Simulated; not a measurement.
# Travelling and decaying states in KPbCO₃F

KPbCO₃F in the hexagonal space group P6̄m2, a = 5.315 Å and c = 4.782 Å. The states were computed for this cell by r²SCAN. Shown are waves along the normal of the (110) plane, without any component across it: on the right those that travel, on the left how fast the others decay. Energies count from the highest filled level.

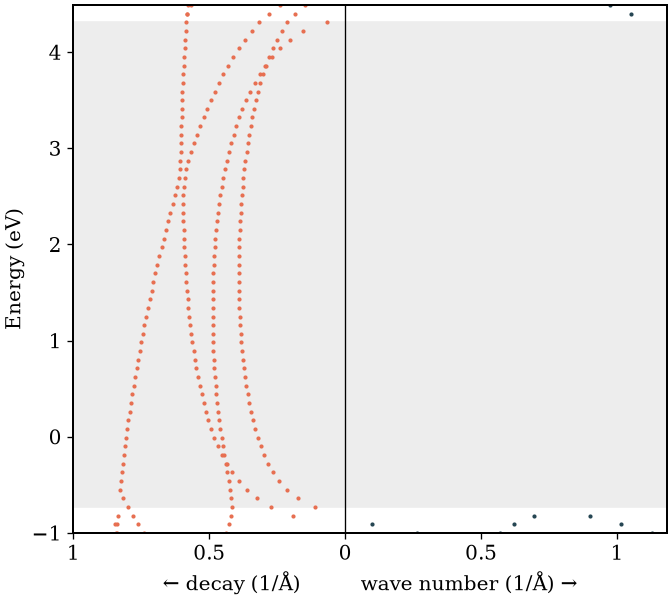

In the shaded range no wave travels along this direction; there every state dies off. The slowest one falls off by a factor e over 2.6 Å where it decays the fastest, 2.4 eV above the lower edge of that range. The chance to tunnel goes with the square of the amplitude: a layer 1.5 nm thick passes of the order of exp(−2 × 0.39 × 15) = 8 × 10⁻⁶ of the waves at that energy. The structure is taken as given: this run doesn't tell whether it is the form that the compound takes at room conditions.

Cost of the run (SCF and transmission, r2SCAN, KPbCO3F, 7 atoms, k-mesh 6×8×8, cutoff 500 eV): 2.5 min of wall time on 2 threads of Intel Xeon Platinum 8259CL at 2.50GHz (Skylake/Cascade Lake), shared host.
